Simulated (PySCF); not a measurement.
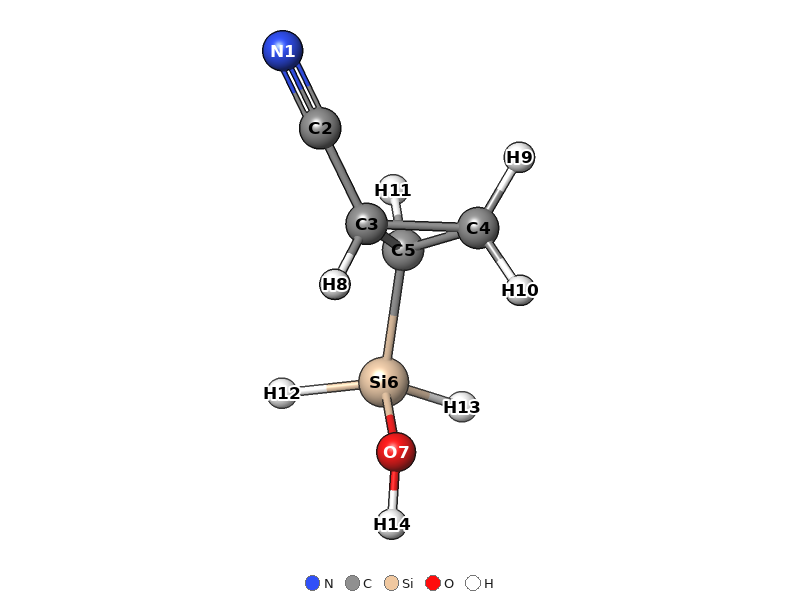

Computed geometry: GFN2-xTB optimisation. No frequency run is at hand to confirm it as a minimum. Properties computed with B3LYP/pcJ-1 indirect spin-spin coupling, non-relativistic, gas phase (PySCF 2.14.0). Isotopes: 13C, 1H, 15N, 17O, 29Si.

Give the spin–spin coupling constants of these pairs, with the number of bonds between them: N1/C2, C5/Si6, Si6/O7, Si6/H12, Si6/H11, N1/C4, C2/Si6, Si6/H10, Si6/H8, Si6/H9.

```tsv
pair	bonds apart	J (Hz)
N1, C2	1	−22.2
C5, Si6	1	−77.0
Si6, O7	1	−21.0
Si6, H12	1	−227.5
Si6, H11	2	−6.4
N1, C4	3	−0.5
C2, Si6	3	−1.9
Si6, H10	3	−7.9
Si6, H8	3	−6.8
Si6, H9	3	−5.3
```

The geometry is semi-empirical. Around Si such bond lengths and angles can be off by a tenth of an ångström or more and by several degrees, and values that hang on the shape move with them.

Timing: the B3LYP/pcJ-1 indirect spin-spin coupling run behind this (14 atoms in its input) needed 1.9 min (wall time) on one thread of Arm Neoverse N1, with a peak memory of 1.2 GiB. The host was shared with other jobs.
